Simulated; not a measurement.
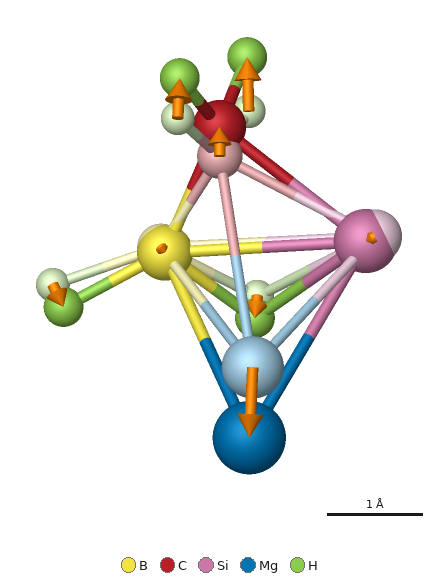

This is a relaxation of CH₄BMgSi (charge +1). The starting structure is drawn faded, the final one solid; orange arrows show the displacements, at their true length. The two geometries are superimposed by the best rigid fit.

The picture is a ball-and-stick view, seen at a tilt.



All numbers below come from an electronic-structure code, RKS PBE-D4/def2-SVP. Settings: force threshold 0.03 eV/Å; at most 250 steps.

What happened in the run?

The largest move after the best rigid fit is that of the Mg atom, 0.74 Å. By element the largest moves are Mg 0.74 Å, H 0.57 Å, C 0.32 Å, Si 0.11 Å, B 0.08 Å. Some distances before and after: C–Mg 2.560 → 3.539 Å, Mg–Si 2.266 → 2.727 Å, B–Mg 2.409 → 2.793 Å, B–C 1.287 → 1.524 Å. Bond angles that change, for instance: C–B–Mg 81.6° → 106.4°, C–Si–Mg 76.4° → 96.8°, H–C–H 130.1° → 111.1°. Over 8 geometry steps the energy falls by 383.9 kJ/mol. The largest force component goes from 12 to 0.026 eV/Å. Cost: 18 s on 2 threads of Intel Xeon Platinum 8259CL @ 2.50GHz, with other jobs on the host.
